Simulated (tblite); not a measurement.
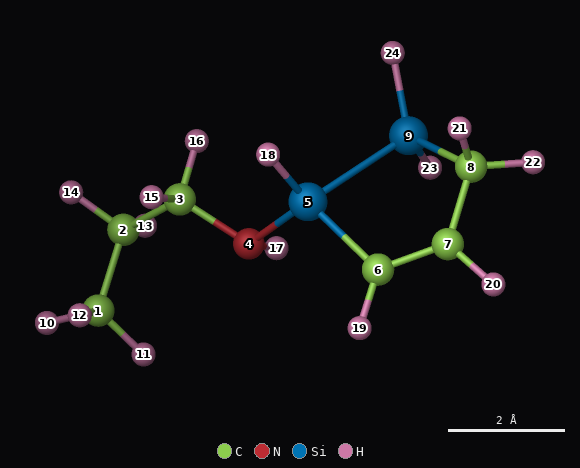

C6H15NSi2, before the relaxation. A ball-and-stick model, seen at a tilt.

The calculation used tblite, GFN2-xTB geometry optimisation, gas phase.

```xyz
24

C    -3.6829   -0.5153    0.0682
C    -3.0266    0.6448   -0.6179
C    -1.6137    0.8772   -0.0890
N    -0.7437   -0.2369   -0.2836
Si    0.8484    0.1815    0.3809
C     1.8593   -1.2868    0.8180
C     3.1001   -1.2610    0.4462
C     3.6890   -0.1468   -0.2751
Si    2.3346    0.6385   -1.3011
H    -4.7885   -0.4615   -0.2030
H    -3.3070   -1.5043   -0.3015
H    -3.5819   -0.4307    1.1584
H    -3.0756    0.5330   -1.7019
H    -3.6145    1.5578   -0.3604
H    -1.6409    1.1277    0.9966
H    -1.2057    1.7140   -0.6948
H    -0.6995   -0.5150   -1.2804
H     0.8496    1.2317    1.3652
H     1.4084   -2.1241    1.3842
H     3.7721   -2.1549    0.7105
H     4.0526    0.5911    0.5073
H     4.5447   -0.4437   -0.9217
H     2.0134   -0.0767   -2.4987
H     2.4966    2.0798   -1.4653
```

**Where does the relaxation end?**

The largest move after the best rigid fit is that of H23, 1.70 Å. Largest moves by element: H 1.70 Å, Si 0.89 Å, C 0.74 Å, N 0.27 Å. Among the contacts that change: C7–H20 1.149 → 1.087 Å, N4–Si5 1.775 → 1.721 Å, C1–H10 1.140 → 1.087 Å, Si5–C6 1.835 → 1.884 Å. Among the angles between lasting bonds that change: C3–N4–Si5 108.2° → 123.8°, N4–Si5–Si9 110.7° → 123.2°, N4–Si5–H18 115.4° → 103.9°. Among other motions, torsion angles change about C8–Si9 by about 30°, C7–C8 by about 25°, Si5–Si9 by about 25°. The energy falls by 101.2 kJ/mol in 182 geometry steps. The run took 1.9 s on 1 thread of Arm Neoverse V2, on a shared host.

The structure at the end:

```xyz
24

C    -3.4927   -0.2361    0.6279
C    -3.1493    0.2610   -0.7700
C    -1.7460    0.8691   -0.8206
N    -0.7344   -0.1129   -0.5256
Si    0.7208    0.2367    0.3245
C     1.6375   -1.3914    0.5658
C     2.9221   -1.4436    0.2368
C     3.6954   -0.2927   -0.3315
Si    2.5623    1.2199   -0.6698
H    -4.4623   -0.7284    0.6328
H    -2.7371   -0.9405    0.9658
H    -3.5225    0.5949    1.3287
H    -3.2006   -0.5708   -1.4772
H    -3.8727    1.0154   -1.0865
H    -1.6657    1.6609   -0.0734
H    -1.5831    1.3253   -1.8090
H    -0.7378   -0.8650   -1.1982
H     0.2576    0.8145    1.5996
H     1.1621   -2.2694    0.9802
H     3.4949   -2.3574    0.3733
H     4.4861   -0.0319    0.3776
H     4.2146   -0.6315   -1.2318
H     2.5576    1.4871   -2.1189
H     3.1813    2.4060   -0.0595
```

After the run, drawn alike:

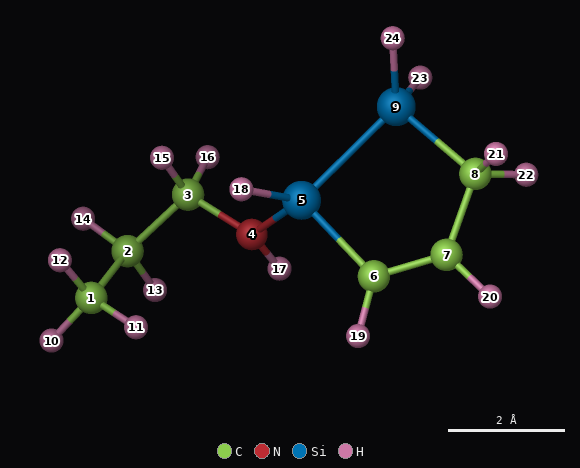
